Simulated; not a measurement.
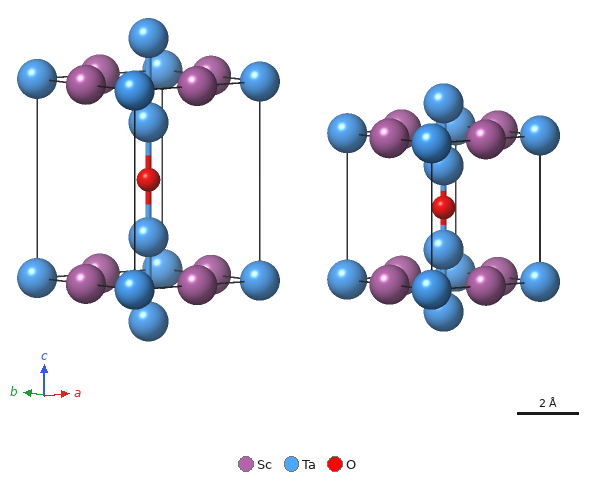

Two geometries of a crystal of Sc2Ta3O (a generated structure, set up in P4/mmm) (coarse preliminary run), drawn at one scale. One is the start of a relaxation, the other its converged end. The picture is a ball-and-stick view of the cell of the calculation, seen from a free direction.

Level of theory: DFT PBE, scalar-relativistic, plane waves, PAW. Settings: plane-wave cutoff 420 eV; k-point mesh 4 × 4 × 4; occupations gaussian; smearing width 0.1 eV; no spin polarisation; cell and atoms relaxed; force threshold 0.04 eV/Å; at most 70 steps.

> Which geometry has the lower energy?

The left one is the relaxed one. The atoms keep their places relative to the cell (all moves are under 0.005 Å). Cell: a = b 4.545 → 5.252 Å (+15.6 %), c 4.864 → 6.616 Å (+36.0 %). Volume +81.7 %. Some distances before and after: Ta–Ta 2.804 → 3.815 Å, Ta–Ta 2.060 → 2.801 Å, Ta–Ta 3.375 → 3.969 Å, O–Ta 1.402 → 1.908 Å. The space group stays P4/mmm (No. 123). After 12 accepted moves (15 points after the start) the energy has fallen by 4323 meV per atom. The largest force component goes from 32 to 0.013 eV/Å. The pressure goes from 137.77 to −0.03 GPa. The line search rejected the trial step at point 13 of the run, counted from 0. At 2 points the geometry stayed and the basis and grid were re-selected for the new cell (energy shift of 135 meV per atom at most each time). The run took 3.1 min on 1 thread of Intel(R) Xeon(R) Processor @ 2.70GHz, with other jobs on the host, peak memory 0.5 GiB.
